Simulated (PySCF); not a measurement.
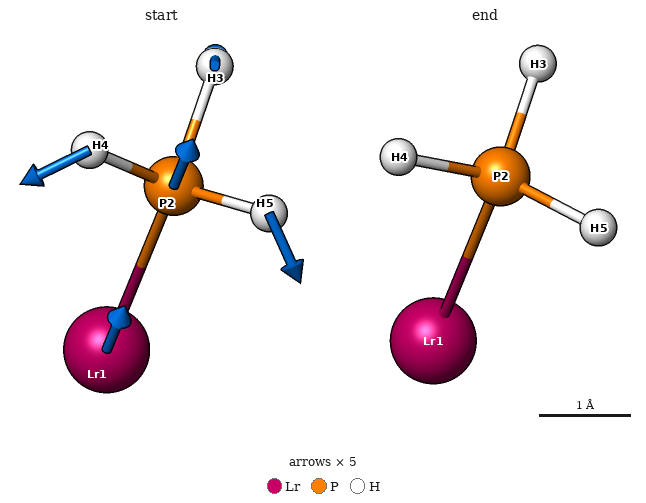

The structure of LrPH$_{3}$ (charge +3) before (left) and after (right) a relaxation, at one scale. The blue arrows give the displacements, 5 times their true length.

The picture is a ball-and-stick view, seen from a free direction.

Method: RKS PBE0, Lr Stuttgart RSC 1997 with ECP60, P def2-SVP, H def2-SVP; non-relativistic Hamiltonian with scalar-relativistic core potentials; density fitting (PySCF). (symmetry kept (C3v))

**Describe what moved and what it gained.**

The energy falls by 9.63 kcal/mol in 5 geometry steps. Largest force component: 1.4 eV/Å at the start, 0.01 eV/Å at the end. The largest moves after the best rigid fit, 0.18 Å, are those of H3, H4 and H5. By element the largest moves are H 0.18 Å, P 0.17 Å, Lr 0.16 Å. Among the contacts that change: Lr1–P2 2.854 → 2.864 Å, P2–H3 1.420 → 1.428 Å. Bond angles that change, for instance: H3–P2–H4 95.1° → 109.7°, Lr1–P2–H3 121.6° → 109.2°.

The PySCF run behind this (5 atoms in its input) took 31 s of wall time on 2 threads of Arm Neoverse V1. The host was shared with other jobs.
